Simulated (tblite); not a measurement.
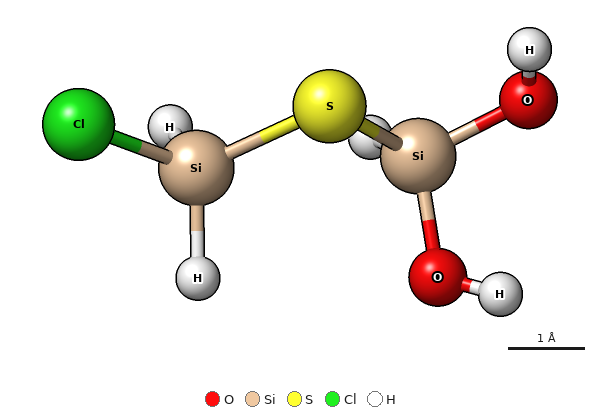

Fig. 1: The structure (ball-and-stick view, seen at a tilt). Bond lengths as drawn: Cl–Si 2.07 Å, H–O 0.90 to 1.00 Å, H–Si 1.46 to 1.50 Å, O–Si 1.64 Å and S–Si 2.06 to 2.07 Å.

# Si2H5SClO2: property calculation

The run: property calculation of Si2H5SClO2, SMILES O[SiH](O)S[SiH2]Cl. Method and program: GFN2-xTB, R-SCC (tblite 0.8.0).

The geometry: force field.

The input (calc.py):
```python
import json
import numpy as np
from tblite.interface import Calculator

symbols = ["O", "Si", "O", "S", "Si", "Cl", "H", "H", "H", "H", "H"]
numbers = np.array([8, 14, 8, 16, 14, 17, 1, 1, 1, 1, 1])
positions = np.array([
    [-1.011300, -2.143000, -1.197800],
    [-0.038000, -0.990300, -0.551000],
    [0.770400, -0.282000, -1.793500],
    [-1.211600, 0.474700, 0.317600],
    [0.325900, 1.428300, 1.307200],
    [-0.451400, 2.939700, 2.497100],
    [-1.968400, -1.944100, -0.994400],
    [0.905500, -1.610200, 0.418600],
    [0.478700, -0.493400, -2.621600],
    [1.256200, 2.074700, 0.386200],
    [1.009300, 0.488700, 2.252000],
]) / 0.5291772

xtb = Calculator("GFN2-xTB", numbers, positions, charge=0, uhf=0)
xtb.add("bond-orders")
xtb.add("molecular-multipoles")
wfn = xtb.singlepoint()

thr = 0.3
print(f"total energy: {wfn.get('energy') * 2625.4996:.8f} kJ/mol")
eps = np.atleast_2d(wfn.get("orbital-energies")) * 27.211386
occ = np.atleast_2d(wfn.get("orbital-occupations"))
filled = occ.sum(axis=0) if eps.shape[0] == 1 else occ[0]
homo = np.nonzero(filled > 0.5)[0].max()
print(f"HOMO {eps[0, homo]:.4f} eV")
if homo + 1 < eps.shape[1]:
    print(f"LUMO {eps[0, homo + 1]:.4f} eV, gap {eps[0, homo + 1] - eps[0, homo]:.4f} eV")
mu = wfn.get("dipole") * 2.541746
print(f"|mu|: {np.linalg.norm(mu):.4f} D, components " + " ".join(f"{c:.4f}" for c in mu))
q = wfn.get("charges")
print("atom     charge    atomic energy/Eh")
for i, (s, e) in enumerate(zip(symbols, wfn.get("energies"))):
    print(f"{s:<2}{i + 1:<3} {q[i]:9.4f} {e:14.6f}")
bo = wfn.get("bond-orders")
bo = bo[..., 0] if bo.ndim == 3 else bo
print("Bond orders above {}:".format(thr))
for i in range(len(symbols)):
    for k in range(i):
        if bo[i, k] > thr:
            print(f"  {symbols[k]}{k + 1}-{symbols[i]}{i + 1}  {bo[i, k]:.3f}")
print("traceless quadrupole (xx xy yy xz yz zz, e bohr^2):", np.round(wfn.get("quadrupole"), 4))
out = {k: np.asarray(wfn.get(k)).tolist() for k in ("energy", "gradient", "charges", "dipole", "orbital-energies", "orbital-occupations", "bond-orders", "energies", "quadrupole")}
out.update(symbols=symbols, positions=(positions * 0.529177210903).tolist())
json.dump(out, open("results.json", "w"))
```

Launched with:
```bash
python calc.py
```

What the program printed:
```
------------------------------------------------------------
  cycle        total energy    energy error   density error
------------------------------------------------------------
      1     -21.57361617250  -2.1694563E+01   4.1944700E-01
      2     -22.06696731795  -4.9335115E-01   1.4948828E-01
      3     -22.09374858764  -2.6781270E-02   1.2885002E-01
      4     -22.11813855544  -2.4389968E-02   4.9027755E-02
      5     -22.11275101847   5.3875370E-03   4.2863956E-02
      6     -22.12312641873  -1.0375400E-02   7.9644371E-03
      7     -22.12315008242  -2.3663690E-05   6.0761410E-03
      8     -22.12315855811  -8.4756975E-06   4.8861092E-03
      9     -22.12318407339  -2.5515279E-05   2.9453811E-03
     10     -22.12319770826  -1.3634863E-05   1.3576718E-03
     11     -22.12320930129  -1.1593030E-05   4.7928680E-04
     12     -22.12321026957  -9.6828466E-07   3.2788890E-04
     13     -22.12321075425  -4.8468274E-07   1.9658454E-04
     14     -22.12321080045  -4.6194042E-08   9.3771215E-05
     15     -22.12321083627  -3.5826400E-08   2.7766181E-05
     16     -22.12321083872  -2.4482461E-09   4.6800001E-06
------------------------------------------------------------

 total:                                   0.010 sec
total energy: -58084.48120778 kJ/mol
HOMO -10.7589 eV
LUMO -5.8858 eV, gap 4.8730 eV
|mu|: 3.0616 D, components 1.1470 -2.1136 -1.8950
atom     charge    atomic energy/Eh
O 1     -0.4754      -4.146452
Si2      0.6158      -1.796081
O 3     -0.4806      -4.138626
S 4     -0.3822      -3.416145
Si5      0.5271      -1.659092
Cl6     -0.2754      -4.661869
H 7      0.3293      -0.407107
H 8     -0.0624      -0.492848
H 9      0.3299      -0.415734
H 10    -0.0534      -0.492555
H 11    -0.0727      -0.496702
Bond orders above 0.3:
  O1-Si2  1.169
  Si2-O3  1.167
  Si2-S4  0.866
  S4-Si5  1.066
  Si5-Cl6  1.053
  O1-H7  0.871
  Si2-H8  0.864
  O3-H9  0.875
  Si5-H10  0.878
  Si5-H11  0.875
traceless quadrupole (xx xy yy xz yz zz, e bohr^2): [  2.6455  11.1639  -6.1475   9.5127 -15.6064   3.502 ]
```

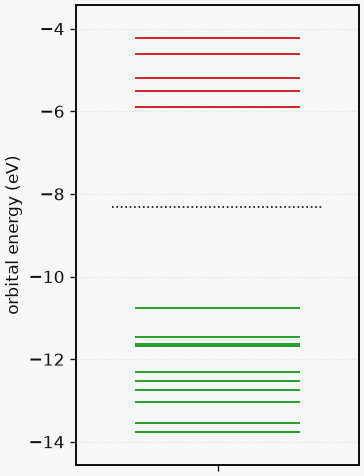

Fig. 2: Orbital energies near the frontier; the dotted line parts filled from empty levels, and levels within 0.02 eV of each other stand side by side. Highest filled −10.76 eV, lowest empty −5.89 eV, 4.87 eV apart.

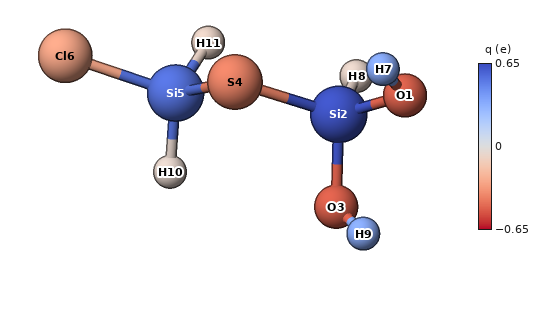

Fig. 3: Mulliken charges, as the colour of each atom (ball-and-stick view, seen at a tilt; atoms are numbered from 1 in the order of the input). By element: O −0.48, Si +0.53 to +0.62, S −0.38, Cl −0.28 and H −0.07 to +0.33 e.

Key numbers:

```csv
quantity,value
outcome,converged
total energy,−22.123211 hartree
basis functions,49
largest force,3.415 eV/Å
HOMO,−10.76 eV
LUMO,−5.89 eV
dipole moment,3.06 D
hardware,"1 thread of Intel Xeon (Granite Rapids), 12 GiB of memory available, shared host"
peak memory,0.068 GiB
```

The tblite run behind this (11 atoms in its input) needed 0.14 s (wall time) on one thread of Intel Xeon 6975P-C (Granite Rapids). The machine was shared, so the time is rough.
